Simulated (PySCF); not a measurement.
Excited-state calculation of C5H11N2P

System: C5H11N2P, SMILES CN=P1(N(C)C)C=C1.
Method: TDDFT revPBE/3-21G, vertical, gas phase, core orbitals frozen in the response (PySCF 2.14.0).

The geometry comes from this level: GFN2-xTB. It belongs to a series of runs on one base structure; here: revPBE/3-21G; 25 states; grid level 3; guess sap.

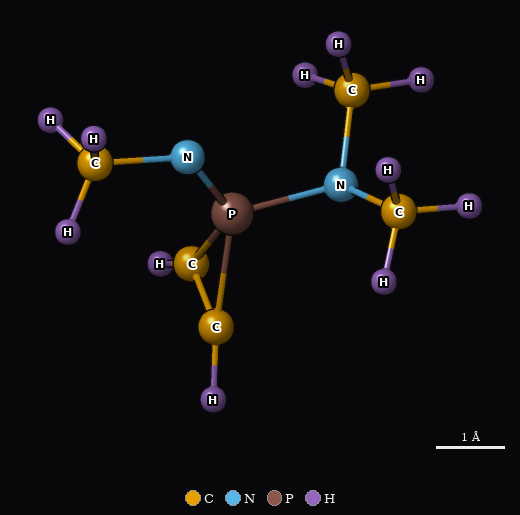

*The structure (ball-and-stick view, seen at a tilt).*

## Input
```
{"job": {"kind": "uv", "xc": "revPBE", "basis": "3-21G", "nstates": 25, "ntriplets": 5, "tda": false, "scf": {"guess": "sap"}, "grid": 3}, "charge": 0, "multiplicity": 1}
C      2.385988    -1.480697     0.038001
N      0.997466    -1.091179     0.105941
P      0.419412     0.345572    -0.124621
N     -1.250357     0.365462     0.028461
C     -1.910689    -0.491867    -0.942244
C     -1.703560     0.132556     1.390167
C      1.038569     2.017037     0.185774
C      0.909556     1.767851    -1.133370
H      3.073026    -0.725084     0.426736
H      2.491135    -2.385310     0.639327
H      2.682178    -1.715499    -0.987969
H     -2.978375    -0.263505    -0.946635
H     -1.774615    -1.555956    -0.724195
H     -1.494353    -0.280324    -1.927739
H     -1.127488     0.773547     2.058168
H     -2.760525     0.398887     1.459183
H     -1.577778    -0.908144     1.705103
H      1.424217     2.820324     0.787693
H      1.146390     2.285580    -2.045244
```

The first line tells a small driver script what to run in PySCF; the rest is the geometry in Å.

Hardware: 1 CPU thread, shared host.

Launch command:
```bash
OMP_NUM_THREADS=1 python <driver script> task.json out
```

## Output
```
final grid: 225464 points
cycle   1  E = -631.8270126178  dE =  9.986e+00  |g| = 5.273e+00  |ddm| = 1.936e+01
cycle   2  E = -590.5428762532  dE =  4.128e+01  |g| = 1.019e+01  |ddm| = 2.241e+01
cycle   3  E = -642.8956833508  dE = -5.235e+01  |g| = 2.221e+00  |ddm| = 1.126e+01
cycle   4  E = -642.6848054434  dE =  2.109e-01  |g| = 2.130e+00  |ddm| = 5.977e+00
cycle   5  E = -644.1674342017  dE = -1.483e+00  |g| = 5.266e-01  |ddm| = 5.072e+00
cycle   6  E = -644.0841760352  dE =  8.326e-02  |g| = 7.785e-01  |ddm| = 1.634e+00
cycle   7  E = -644.2307306338  dE = -1.466e-01  |g| = 1.467e-01  |ddm| = 1.195e+00
cycle   8  E = -644.2367633594  dE = -6.033e-03  |g| = 6.665e-02  |ddm| = 3.067e-01
cycle   9  E = -644.2377822002  dE = -1.019e-03  |g| = 2.971e-02  |ddm| = 1.292e-01
cycle  10  E = -644.2378959394  dE = -1.137e-04  |g| = 1.948e-02  |ddm| = 6.356e-02
cycle  11  E = -644.2380007937  dE = -1.049e-04  |g| = 4.497e-03  |ddm| = 3.158e-02
cycle  12  E = -644.2380061789  dE = -5.385e-06  |g| = 5.825e-04  |ddm| = 7.629e-03
cycle  13  E = -644.2380062824  dE = -1.035e-07  |g| = 1.262e-04  |ddm| = 1.168e-03
cycle  14  E = -644.2380062860  dE = -3.668e-09  |g| = 5.439e-05  |ddm| = 2.167e-04
cycle  15  E = -644.2380062869  dE = -8.379e-10  |g| = 6.009e-06  |ddm| = 8.682e-05
converged SCF energy = -644.2380062869

Static polarisability (au): isotropic 79.682, principal 69.647 79.297 90.103

Singlet excitations
state   eV       nm        f      main configurations
  1   3.3446    370.7   0.00310   H->L 0.99
  2   3.8352    323.3   0.00040   H-1->L 0.97
  3   4.0688    304.7   0.00025   H-2->L 0.98
  4   5.1304    241.7   0.00253   H->L+1 0.97
  5   5.6773    218.4   0.01132   H-1->L+1 0.90
  6   5.7552    215.4   0.01090   H-2->L+1 0.61, H->L+2 0.33
  7   5.9136    209.7   0.00147   H-1->L+2 0.89, H-2->L+2 0.10
  8   6.2265    199.1   0.00172   H-2->L+2 0.82, H-1->L+2 0.09
  9   6.5325    189.8   0.07927   H->L+3 0.44, H->L+2 0.20, H-2->L+1 0.15
 10   6.6084    187.6   0.09073   H->L+3 0.45, H->L+2 0.20, H-2->L+1 0.14
 11   6.9355    178.8   0.00278   H->L+4 0.79, H-4->L 0.11
 12   6.9522    178.3   0.00694   H-4->L 0.86, H->L+4 0.12
 13   7.2715    170.5   0.01323   H-1->L+3 0.68, H-2->L+3 0.23
 14   7.3160    169.5   0.01537   H-3->L 0.44, H-6->L 0.29, H->L+5 0.09
 15   7.5620    164.0   0.00152   H-1->L+4 0.75, H-2->L+3 0.20
 16   7.5764    163.6   0.02492   H->L+5 0.89
 17   7.7607    159.8   0.06755   H-2->L+4 0.60, H-1->L+4 0.14, H-2->L+3 0.13
 18   7.8412    158.1   0.00053   H-5->L 0.98
 19   7.9511    155.9   0.00128   H->L+6 0.98
 20   8.0169    154.7   0.12132   H-2->L+4 0.34, H-2->L+3 0.28
 21   8.1371    152.4   0.03006   H-3->L+1 0.90
 22   8.1680    151.8   0.01520   H-1->L+5 0.96
 23   8.3135    149.1   0.00073   H-3->L+2 0.56, H-7->L 0.37
 24   8.3938    147.7   0.00023   H-8->L 0.81, H-7->L 0.14
 25   8.4219    147.2   0.04750   H-2->L+5 0.92

Triplet excitations (Tamm-Dancoff, eV): 2.9686 3.6237 3.9688 4.5661 4.6961
```

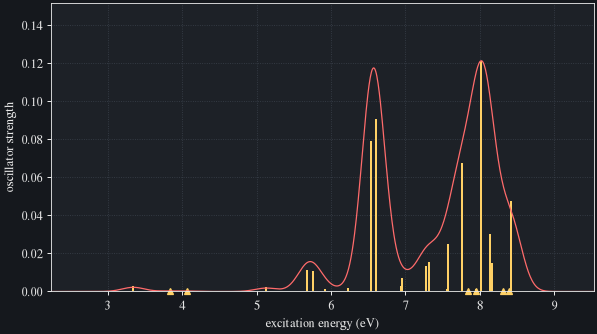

*Computed excitations as sticks (degenerate states added up, dark ones marked on the axis), with a Gaussian envelope of 0.35 eV full width at half maximum, scaled to the tallest.*

Of the 25 states the lowest lies at 3.34 eV (f = 0.003); the strongest line is at 8.02 eV, or 155 nm (f = 0.121).

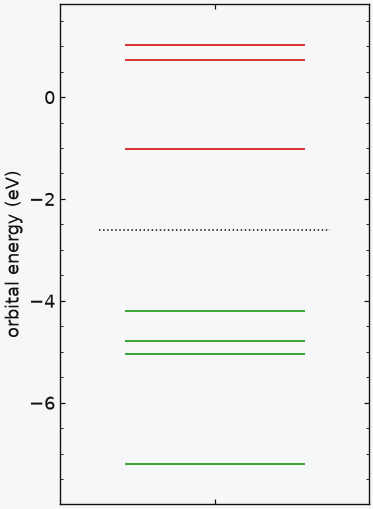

*Orbital energies near the frontier; the dotted line parts filled from empty levels, and levels within 0.02 eV of each other stand side by side.*

Highest filled −4.19 eV, lowest empty −1.02 eV, 3.17 eV apart.

## Key numbers

| quantity | value |
| --- | --- |
| outcome | converged |
| total energy | −644.238006 hartree |
| HOMO | −4.19 eV |
| LUMO | −1.02 eV |
| dipole moment | 1.28 D |
| mean polarisability | 79.68 a.u. |
| lowest singlet excitation | 3.34 eV |
| wall time | 37 s |
| peak memory | 0.49 GiB |

## Notes

Settings chosen away from the usual ones: revPBE/3-21G; 25 states; grid level 3; guess sap.

Hardware: one thread of Arm Neoverse V1. The machine was shared with other jobs.
